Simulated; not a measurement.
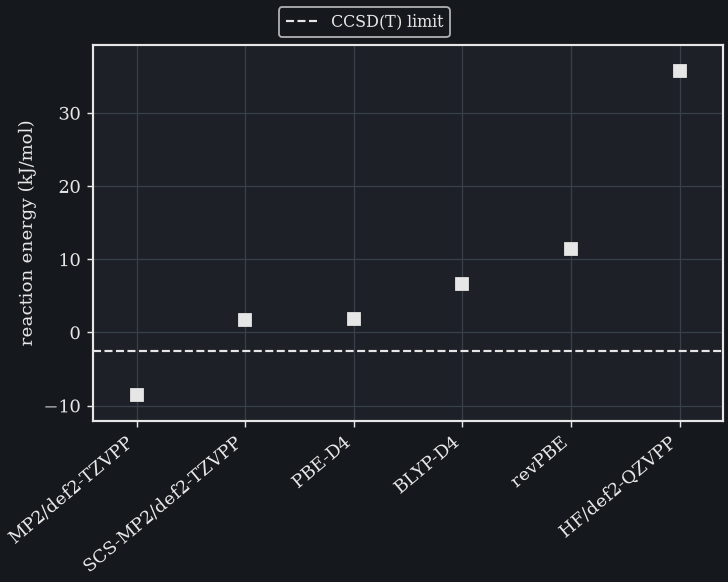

Electronic reaction energy of C₃H₇FO (COC(C)F) + H₂S (S) → C₃H₈OS (COC(C)S) + HF (F) (SMILES in brackets) at several levels (functionals in def2-TZVPP unless a basis is named), isolated molecules at PBE0-D4 triple-zeta geometries, minima by their frequencies, no zero-point or thermal terms. The line is frozen-core CCSD(T) at the basis limit (MP2 extrapolated from triple and quadruple zeta, plus CCSD(T) less MP2 in a smaller set). No dispersion term is added to revPBE. The distance of MP2/def2-TZVPP and SCS-MP2/def2-TZVPP to the limit includes basis error. The limit lies 6.9 kJ/mol from CCSD(T)/def2-TZVPP, so the line itself is uncertain by a part of that.

**What range do the values span, the line included?**

From −8.6 kJ/mol (MP2/def2-TZVPP) to 35.7 kJ/mol (HF/def2-QZVPP).

**Which level comes closest to the line (CCSD(T) limit), and which misses most?**

Closest SCS-MP2/def2-TZVPP (1.6 kJ/mol), against −2.5 kJ/mol; farthest HF/def2-QZVPP (35.7 kJ/mol).

Known limits of this run: one conformer of each flexible molecule.
